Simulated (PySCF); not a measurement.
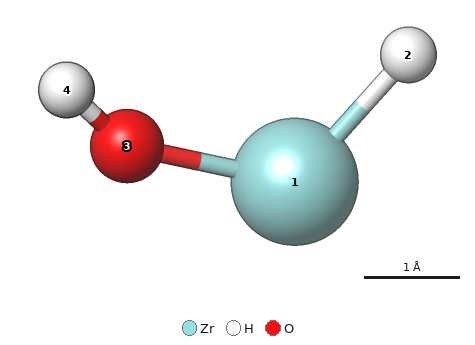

**Figure 1.** The structure (ball-and-stick view, seen at a tilt; atoms are numbered from 1 in the order of the input). Sticks mark near contacts. Bond lengths as drawn: H–O 0.96 Å, H–Zr 1.84 Å and O–Zr 1.88 Å.

**Run report: ZrHOH, frequency calculation**

- system: ZrHOH
- method: RKS-based PBE0, Zr def2-TZVP with ECP28, H def2-TZVP, O def2-TZVP; non-relativistic Hamiltonian with a scalar-relativistic core potential; density fitting (PySCF 2.14.0)

The program's output:
```
init E= -123.357208952731
  HOMO = -0.166675464731657  LUMO = -0.083029749364179  gap/eV = 2.27612
cycle= 1 E= -123.357208952731  delta_E= -8.81e-13  |g|= 1.71e-06  |ddm|= 4.97e-06
  HOMO = -0.166675021217682  LUMO = -0.0830290995961765  gap/eV = 2.27612
Extra cycle  E= -123.357208952729  delta_E= 1.93e-12  |g|= 2.74e-06  |ddm|= 5.86e-06
converged SCF energy = -123.357208952729
```

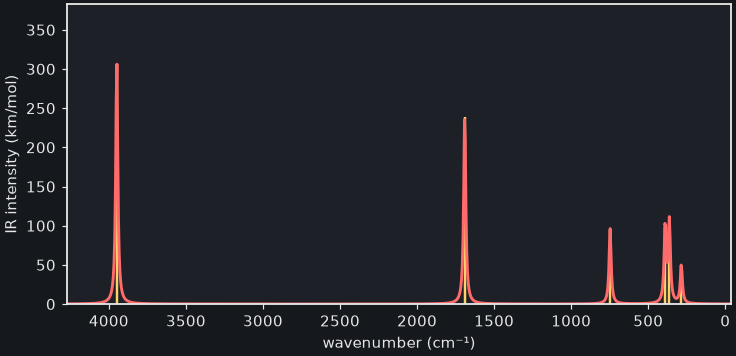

**Figure 2.** Harmonic infrared spectrum, unscaled: sticks (degenerate modes added up, dark ones marked on the axis) with a Lorentzian envelope of 16 cm⁻¹ full width, scaled to the tallest stick. 6 modes from 285 to 3949 cm⁻¹, none imaginary. The strongest line is at 3949 cm⁻¹ (306 km/mol). All modes, in cm⁻¹ (km/mol): 285 (48), 363 (101), 390 (98), 747 (94), 1691 (239), 3949 (306).

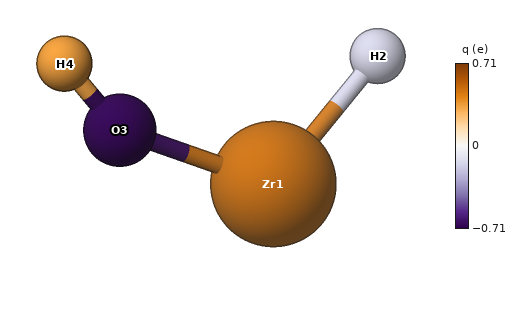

**Figure 3.** Mulliken charges, as the colour of each atom (ball-and-stick view, seen at a tilt; atoms are numbered from 1 in the order of the input). By element: Zr +0.50, H −0.17 to +0.35 and O −0.68 e.

The run was set up as follows.

Input file:
```python
from pyscf import gto, scf, dft
mol = gto.M(atom='''
Zr     0.242079    -0.071603    -0.156841
H      1.751081     0.178640     0.857613
O     -1.357954     0.348646     0.728185
H     -1.814925     0.653955     1.510836''',
    basis={'Zr': 'def2-TZVP', 'H': 'def2-TZVP', 'O': 'def2-TZVP'},
    ecp={'Zr': 'def2-TZVP'},
    charge=0, spin=0)
mf = dft.RKS(mol, xc='PBE0')
mf.grids.atom_grid = (75, 302)
aux = {'Zr': 'def2-universal-JKFIT', 'H': 'def2-universal-JKFIT', 'O': 'def2-universal-JKFIT'}
mf = mf.density_fit(auxbasis=aux)
mf.conv_tol = 1e-09
mf.diis_space = 10
mf.max_cycle = 60
mf.verbose = 4
mf.kernel()
```

The script is an equivalent of the set-up of the self-consistent field. The run itself was carried out by a driver, which started from the orbitals of the step before it where there was one and computed the further properties.

Launched with:
```bash
OMP_NUM_THREADS=2 python axn.py task.json out
```

Results in brief:

| quantity | value |
| --- | --- |
| outcome | converged |
| total energy | −123.357209 hartree |
| HOMO | −4.54 eV |
| LUMO | −2.26 eV |
| zero-point energy | 0.016916 hartree |
| dipole moment | 1.08 D |
| wavenumbers, lowest and highest | 285 and 3949 cm⁻¹ |
| hardware | 2 threads of Arm Neoverse V2, 24 GiB of memory available, shared host |
| wall time | 43 s (CPU time 76 s) |
| peak memory | 1 GiB |
